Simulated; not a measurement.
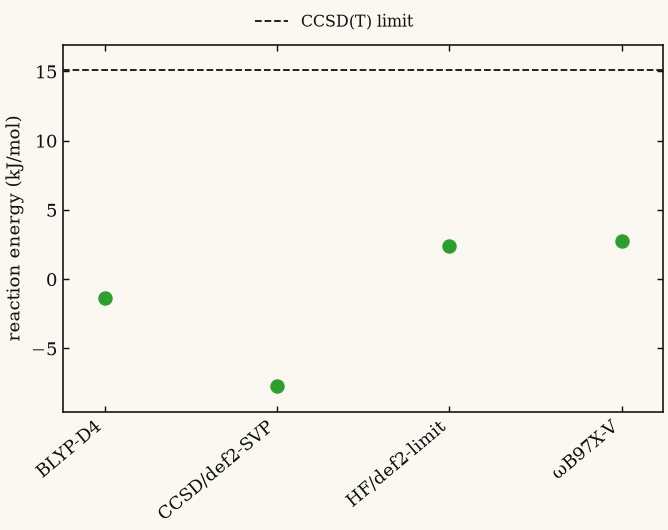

Electronic reaction energy of C₂H₄ClF (CC(F)Cl) + H₂O (O) → CH₂ClFO (OC(F)Cl) + CH₄ (C) (SMILES in brackets) at several levels (functionals in def2-TZVPP unless a basis is named), isolated molecules at PBE0-D4 triple-zeta geometries, minima by their frequencies, no zero-point or thermal terms. The line is frozen-core CCSD(T) at the basis limit (MP2 extrapolated from triple and quadruple zeta, plus CCSD(T) less MP2 in a smaller set). The distance of CCSD/def2-SVP to the limit includes basis error. The limit lies 6.4 kJ/mol from CCSD(T)/def2-TZVPP, so the line itself is uncertain by a part of that.

> Which level comes closest to the line (CCSD(T) limit), and which misses most?

Closest ωB97X-V (2.8 kJ/mol), against 15.1 kJ/mol; farthest CCSD/def2-SVP (−7.7 kJ/mol).

> Give the values.

| level | kJ/mol | less CCSD(T) limit |
| --- | --- | --- |
| BLYP-D4 | −1.4 | −16.4 |
| CCSD/def2-SVP | −7.7 | −22.8 |
| HF/def2-limit | 2.4 | −12.7 |
| ωB97X-V | 2.8 | −12.3 |
| CCSD(T) limit | 15.1 | 0.0 |
